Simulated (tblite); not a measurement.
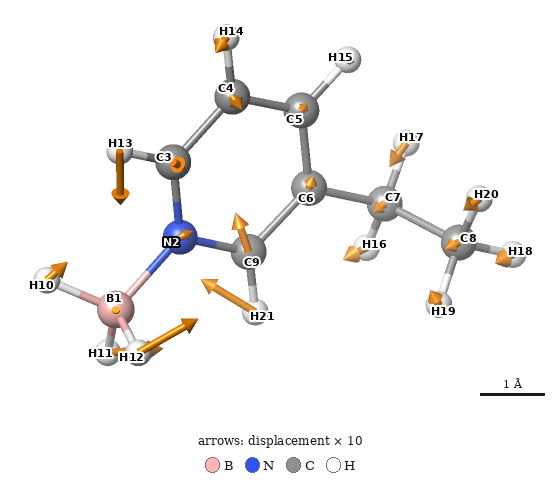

This is a relaxation of C7H12BN. The starting structure is drawn; orange arrows show the displacements, magnified 10 times. The two geometries are superimposed by the best rigid fit.

The picture is a ball-and-stick view, seen at a tilt.

The calculation used GFN2-xTB geometry optimisation, gas phase (tblite). 

Which element moves most?

Answer. Hydrogen: up to 0.11 Å, against 0.07 Å for carbon.

Describe the change and its energy.

Answer. Over 39 geometry steps the energy falls by 5.70 kcal/mol. The largest moves after the best rigid fit, 0.11 Å, are those of H12 and H13. Largest moves by element: H 0.11 Å, C 0.07 Å, N 0.02 Å, B 0.01 Å. Some distances before and after: N2–C9 1.375 → 1.329 Å, N2–C3 1.361 → 1.330 Å, C8–H19 1.116 → 1.087 Å, C3–H13 1.101 → 1.079 Å. Bond angles that change, for instance: N2–B1–H12 110.4° → 104.5°, H10–B1–H11 107.7° → 113.4°, N2–C3–H13 120.6° → 116.0°. The run took 0.45 s on 1 thread of Arm Neoverse N1, on a shared host.
